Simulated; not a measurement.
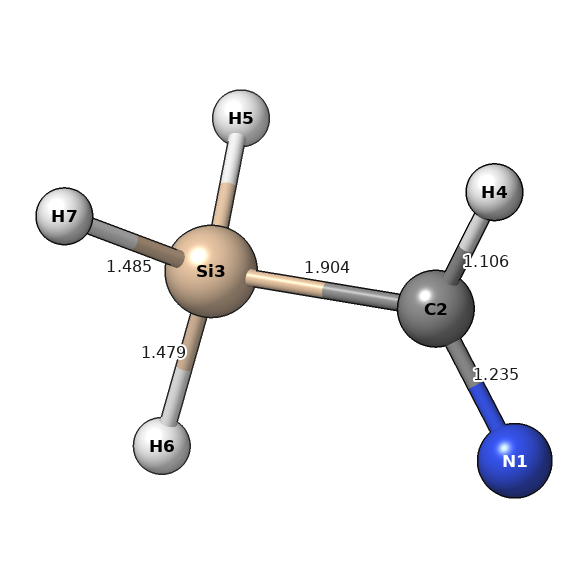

Bond lengths are marked in Å; every bond is drawn as one stick. The species is neutral and a spin doublet. The geometry was computed by an optimisation with PBE0-D4/def2-TZVP. No frequency run is at hand to confirm it as a minimum.

Question: Which of the marked bonds are single, double, triple or aromatic?

Answer: N1–C2 double; C2–Si3 single; C2–H4 single; Si3–H6 single; Si3–H7 single. This is one Lewis structure.

Question: Give the structure as SMILES.

Answer: [N]=C[SiH3]

Run time: the PBE0-D4/def2-TZVP relaxation behind this (7 atoms in its input) took 51 s on 2 threads of AMD EPYC 7B13. The host was shared, and the program was a development build.
